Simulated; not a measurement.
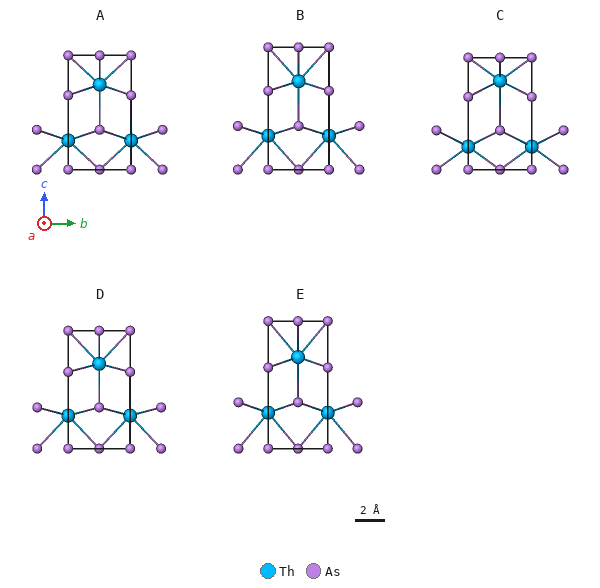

5 geometries from one relaxation of solid ThAs2 (built on the UAs2 type) (coarse preliminary run), in shuffled order. Style: ball-and-stick. Shown: the cell of the calculation, along the a axis.

Method: DFT PBE, scalar-relativistic, plane waves, PAW. Set-up: plane-wave cutoff 420 eV; k-point mesh 4 × 4 × 4; occupations gaussian; smearing width 0.05 eV; no spin polarisation; cell relaxed at fixed volume; force threshold 0.04 eV/Å; at most 40 steps.

### Order the frames from highest to lowest energy.

C, A, D, B, E. They are steps 0, 2, 3, 5, 11, at +639 meV per atom, +166 meV per atom, +38.2 meV per atom, +15.4 meV per atom relative to the last. Over 10 accepted moves (11 points after the start) the energy falls by 639 meV per atom. Largest force component: 4.3 eV/Å at the start, 0.0043 eV/Å at the end. The pressure goes from 4.85 to −6.00 GPa. At 1 point the geometry stayed and the basis and grid were re-selected for the new cell (energy shift of 1.5 meV per atom at most each time). The largest moves relative to the cell, 0.68 Å, are those of Th atoms. By element the largest moves are Th 0.68 Å, As 0.12 Å. The drawn cell changes at constant volume: a = b 4.466 → 4.187 Å (−6.3 %), c 7.874 → 8.960 Å (+13.8 %). Near-neighbour distances that change, for instance: As–Th 2.759 → 3.279 Å, As–Th 3.495 → 3.177 Å, As–Th 3.357 → 3.050 Å. Among the angles between lasting bonds that change: Th–As–Th 108.1° → 79.3°, Th–As–Th 110.2° → 126.3°, Th–As–Th 140.4° → 152.1°. The space group stays P4/nmm (No. 129). Cost: 13 s on 8 threads of AMD EPYC 9B14 (Zen 4), on a shared host, peak memory 0.83 GiB.
